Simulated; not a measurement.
**BBrO (SMILES O=BBr): density, localisation and related maps**

```xyz
3

B     0.0000    0.0000   -0.2106
Br    0.0000    0.0000    1.6243
O     0.0000    0.0000   -1.4136
```

Geometry: PBE0-D4/def2-TZVP.

Theory: isolated molecule in a Gaussian basis; Kohn-Sham density functional theory, functional PBE0.

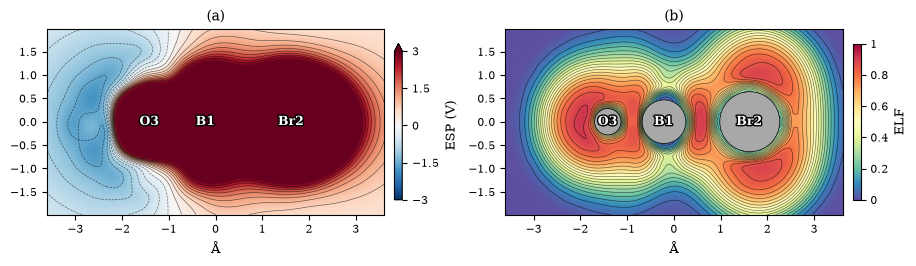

Figure 1. (a) molecular electrostatic potential; (b) electron localisation function on a plane that holds the molecular axis. Grey discs cover the atomic cores in the ELF map.

Describe what can be read from this map.

Answer.
- The section cuts through B, Br and O sites.
- B–O (1.20 Å): the ELF peaks at about 0.85 between the atoms; a polar covalent bond.
- B–Br (1.83 Å): the ELF peaks at about 0.90 between the atoms, as expected for a polar covalent bond.
- The ELF also peaks beside Br2 and O3, away from the bonds: lone-pair regions.
- In this plane, outside the dense part of the molecule, the potential is most negative (−1.8 V) near O3.

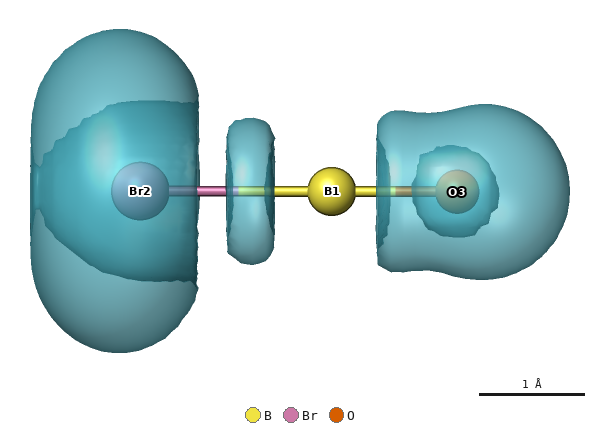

Figure 2. Isosurface of the ELF at 0.75 (cyan), seen from one side. Only the valence region is drawn (cores and ρ < 0.01 e/Å³ removed).

Identify the bonds, lone pairs and shells in this picture.

Answer. The ELF exceeds this value in one region between bonded B–Br atoms (shared pairs), one region on O in which the atom's valence shell and bonds are merged and one ring or bowl of non-bonding electrons around Br.

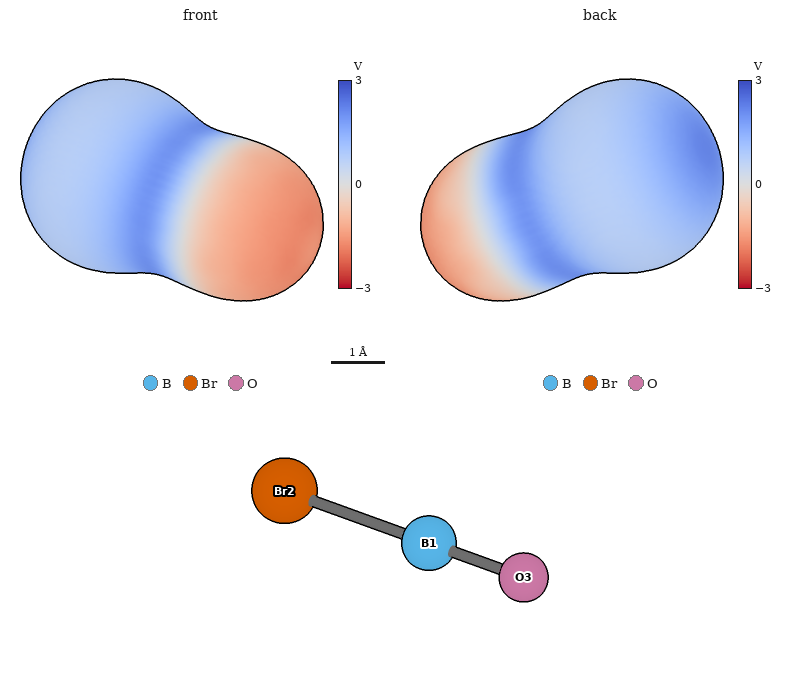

Figure 3. The electrostatic potential painted on the density surface at 0.004 e/bohr³, seen from the front and from behind; the colour scale runs from red (negative) to blue (positive). The bare structure is drawn below in the same view.

Where is the surface potential most negative and most positive?

Answer. The most negative region (about −1.7 V) lies over O3, the most positive (about +2.1 V) over Br2. Br2 shows a σ-hole: about +2.1 V at the tip opposite its bond, against about +0.7 V on its flanks. O3 is a likely acceptor of a hydrogen bond.

What dipole moment does the calculation give?

Answer. Its dipole moment is 3.00 D.

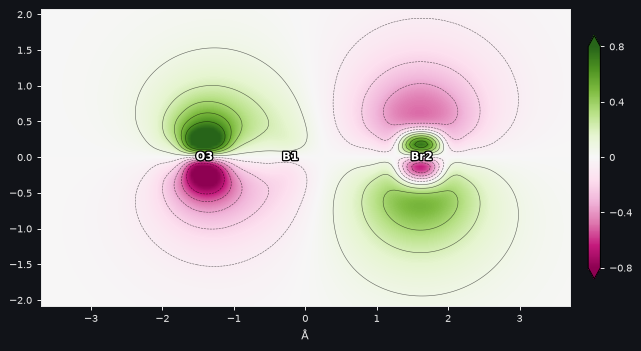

Figure 4. The HOMO on a plane that holds the molecular axis (values in Å⁻³ᐟ²; the overall sign is arbitrary).

Where does this orbital lie, and at what energy?

Answer. It lies mainly on Br2 (about 55 %), O3 (about 35 %) and B1 (about 10 %). It is one of a degenerate set, so its orientation is arbitrary. Its energy is −9.63 eV.

Cost: the run behind this (3 atoms in its input) took 4.5 s of wall time on one thread of Arm Neoverse V2. Command: `dft run input.yaml --threads 1 --pin off --max-ram 2610MiB --events-out events.jsonl --progress --plain --runs-dir runs`. The host was shared with other jobs. The program was a development build.
